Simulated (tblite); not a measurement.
**Frequency calculation, with input and output: BCl$_{4}$ (charge −1)**

- system: BCl$_{4}$, charge −1
- method: GFN2-xTB, R-SCC (tblite 0.8.0)

The geometry was optimised with GFN2-xTB.

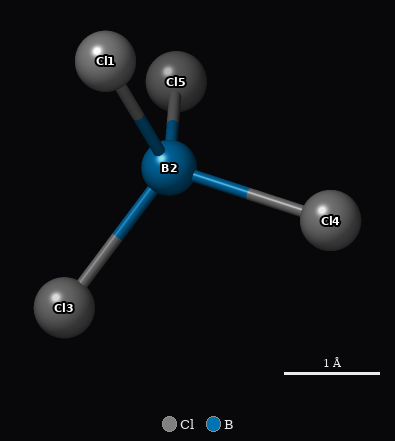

*The structure (ball-and-stick view, seen at a tilt; atoms are numbered from 1 in the order of the input).*

Bond lengths as drawn: B–Cl 1.85 Å.

**Input (calc.py)**
```python
"""GFN2-xTB harmonic vibrations"""
import json
import numpy as np
from tblite.interface import Calculator
from tblite.interface import symbols_to_numbers
from ase.data import atomic_masses

symbols = list(map(str, np.loadtxt("input.xyz", skiprows=2, usecols=0, dtype=str, ndmin=1)))
numbers = np.array(symbols_to_numbers(symbols))
positions = np.loadtxt("input.xyz", skiprows=2, usecols=(1, 2, 3), ndmin=2) / 0.529177210903

calculator = Calculator("GFN2-xTB", numbers, positions, charge=-1, uhf=0)
calculator.set("verbosity", 0)
calculator.set("accuracy", 0.01)
res = calculator.singlepoint()
h = 0.005  # bohr
n = positions.size
H, D = np.zeros((n, n)), np.zeros((n, 3))
for a in range(n):
    g, d = [], []
    for sign in (1, -1):
        x = positions.ravel().copy()
        x[a] += sign * h
        calculator.update(x.reshape(-1, 3))
        y = calculator.singlepoint()
        g.append(y.get('gradient').ravel())
        d.append(y.get('dipole'))
    H[a], D[a] = (g[0] - g[1]) / (2 * h), (d[0] - d[1]) / (2 * h)
mass = np.repeat(atomic_masses[numbers], 3)
H = (H + H.T) / 2 / np.sqrt(np.outer(mass, mass))
# project out translations and rotations
com = positions - atomic_masses[numbers] @ positions / atomic_masses[numbers].sum()
T = [np.tile(v, len(numbers)) for v in np.eye(3)] + [np.cross(com, v).ravel() for v in np.eye(3)]
U, sv, _ = np.linalg.svd((np.array(T) * np.sqrt(mass)).T)
Q = U[:, (sv > 1e-3 * sv.max()).sum():]
w, V = np.linalg.eigh(Q.T @ H @ Q)
freq = np.sign(w) * np.sqrt(np.abs(w)) * 5140.487
inten = (((Q @ V).T / np.sqrt(mass)) @ D) ** 2
inten = inten.sum(axis=1) * 974.88
print(f"E = {res.get('energy'):.8f} Eh, max gradient {np.abs(res.get('gradient')).max():.2e} Eh/bohr")
print("mode   frequency/cm^-1   IR/(km/mol)")
for i, (v, s) in enumerate(zip(freq, inten), 1):
    print(f"{i:4d} {v:14.2f} {s:14.3f}")
zpe = freq[freq > 0].sum() / 2 / 219474.63
print(f"imaginary modes: {(freq < -10).sum()}, zero-point energy {zpe:.6f} Eh = {zpe * 27.211386:.4f} eV")
out = {k: np.asarray(res.get(k)).tolist() for k in ("energy", "gradient", "charges", "dipole", "orbital-energies", "orbital-occupations")}
out.update(symbols=symbols, positions=(positions * 0.529177210903).tolist(), frequencies=freq.tolist(), intensities=inten.tolist(), zpe=zpe)
json.dump(out, open("results.json", "w"))
```

**File input.xyz**
```
5

Cl     0.125735    -0.570818     1.754423
B      0.000021     0.000049     0.000042
Cl    -1.264813     1.343495    -0.121705
Cl    -0.501701    -1.418317    -1.075508
Cl     1.640757     0.645591    -0.557252
```

Run as:
```bash
python calc.py
```

**Output**
```
E = -19.83962459 Eh, max gradient 2.38e-05 Eh/bohr
mode   frequency/cm^-1   IR/(km/mol)
   1         163.27          0.000
   2         163.32          0.000
   3         239.56          6.458
   4         239.58          6.461
   5         239.62          6.464
   6         384.58          0.000
   7         543.53         39.506
   8         543.73         39.468
   9         543.79         39.457
imaginary modes: 0, zero-point energy 0.006973 Eh = 0.1898 eV
```

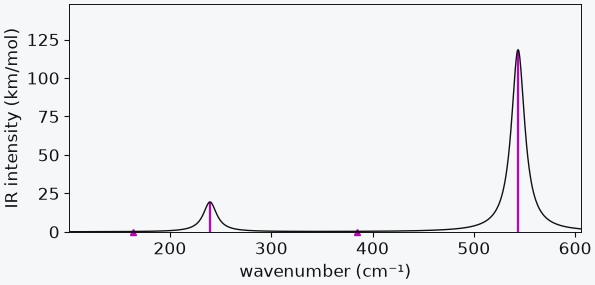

*Harmonic infrared spectrum, unscaled: sticks (degenerate modes added up, dark ones marked on the axis) with a Lorentzian envelope of 16 cm⁻¹ full width, scaled to the tallest stick.*

9 modes from 163 to 544 cm⁻¹, none imaginary. The strongest line is at 544 cm⁻¹ (118 km/mol). All modes, in cm⁻¹ (km/mol): 163 (0.0), 163 (0.0), 240 (6.5), 240 (6.5), 240 (6.5), 385 (0.0), 544 (40), 544 (39), 544 (39).

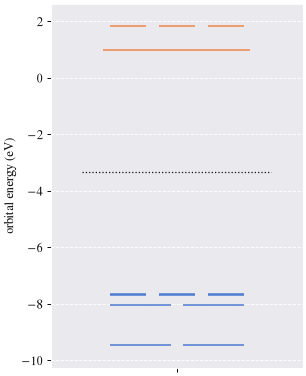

*Orbital energies near the frontier; the dotted line parts filled from empty levels, and levels within 0.02 eV of each other stand side by side.*

Highest filled −7.64 eV, lowest empty 0.98 eV, 8.62 eV apart.

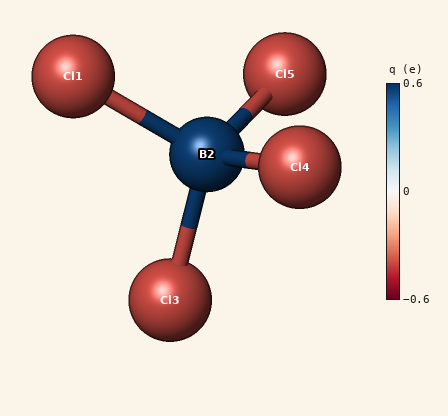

*Mulliken charges, as the colour of each atom (ball-and-stick view, seen at a tilt; atoms are numbered from 1 in the order of the input).*

By element: Cl −0.39 and B +0.57 e.

**Key numbers**

```tsv
quantity	value
outcome	converged
total energy	−19.839625 hartree
basis functions	40
largest force	0.002 eV/Å
HOMO	−7.64 eV
LUMO	0.98 eV
zero-point energy	0.006973 hartree
wavenumbers, lowest and highest	163 and 544 cm⁻¹
hardware	1 thread of Intel Xeon @ 2.70GHz, 189 GiB of memory available, shared host
peak memory	0.067 GiB
```

Run time: the tblite run behind this (5 atoms in its input) needed 0.41 s of wall time on one thread of Intel Xeon at 2.7 GHz. The machine was shared, so the time is rough.
